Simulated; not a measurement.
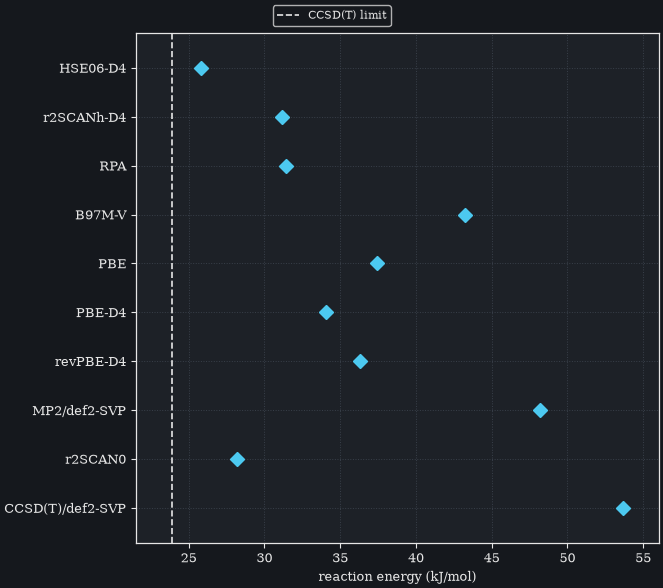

Electronic reaction energy of ZrF₄ ([F][Zr]([F])([F])[F]) + HI (I) → ZrIF₃ ([F][Zr]([F])([F])[I]) + HF (F) (SMILES in brackets) at several levels (functionals in def2-TZVPP unless a basis is named), isolated molecules at PBE0-D4 triple-zeta geometries, minima by their frequencies, no zero-point or thermal terms. The line is frozen-core CCSD(T) at the basis limit (MP2 extrapolated from triple and quadruple zeta, plus CCSD(T) less MP2 in a smaller set). RPA holds a correlation term that converges slowly with the basis, so part of the distance to the limit is basis error. No dispersion term is added to PBE and r2SCAN0. The distance of MP2/def2-SVP and CCSD(T)/def2-SVP to the limit includes basis error. Core potentials past Kr.

Which level comes closest to the line (CCSD(T) limit), and which misses most?

Answer. Closest HSE06-D4 (25.8 kJ/mol), against 23.9 kJ/mol; farthest CCSD(T)/def2-SVP (53.7 kJ/mol).

What range do the values span, the line included?

Answer. From 23.9 kJ/mol (CCSD(T) limit) to 53.7 kJ/mol (CCSD(T)/def2-SVP).

Caveats: outer-core shells are correlated without core-valence functions, which makes the correlated values less sure; spin-orbit coupling is left out, and with I it can shift these values.
